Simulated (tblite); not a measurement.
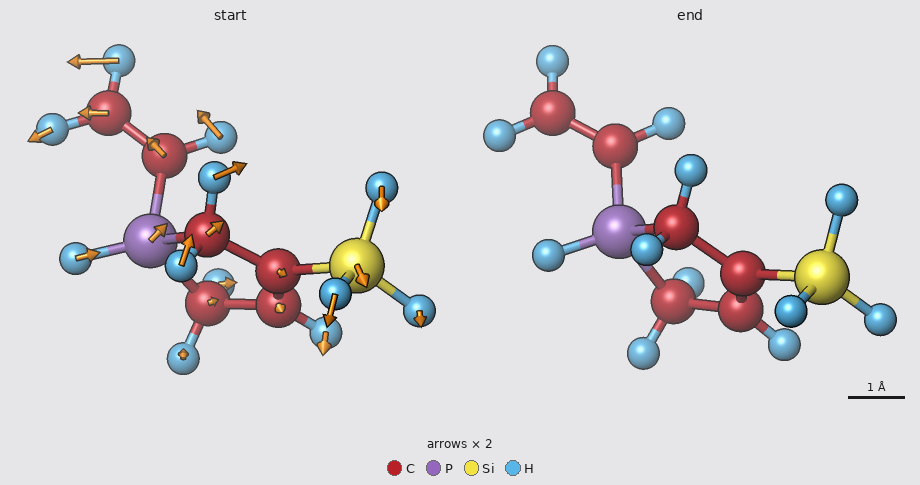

The structure of C6H12PSi (charge +1) before (left) and after (right) a relaxation, at one scale. The orange arrows give the displacements, 2 times their true length.

The picture is a ball-and-stick view, seen from a free direction.

The calculation used tblite, GFN2-xTB geometry optimisation, gas phase. 

**Summarise the run.**

The energy falls by 7.91 kcal/mol in 85 geometry steps. An H atom moves most after the best rigid fit: 0.49 Å. By element the largest moves are H 0.49 Å, C 0.30 Å, Si 0.28 Å, P 0.24 Å. Near-neighbour distances that change, for instance: C–Si 1.834 → 1.908 Å, C–P 1.746 → 1.788 Å, C–P 1.789 → 1.822 Å, C–C 1.353 → 1.324 Å. Bond angles that change, for instance: C–P–C 103.0° → 113.2°, C–P–C 104.6° → 112.9°, C–P–H 118.6° → 112.0°.

Cost: the GFN2-xTB geometry optimisation behind this (20 atoms in its input) needed 0.73 s on one thread of Arm Neoverse V1, with a peak memory of 0.18 GiB. The host was shared, so the time is rough.
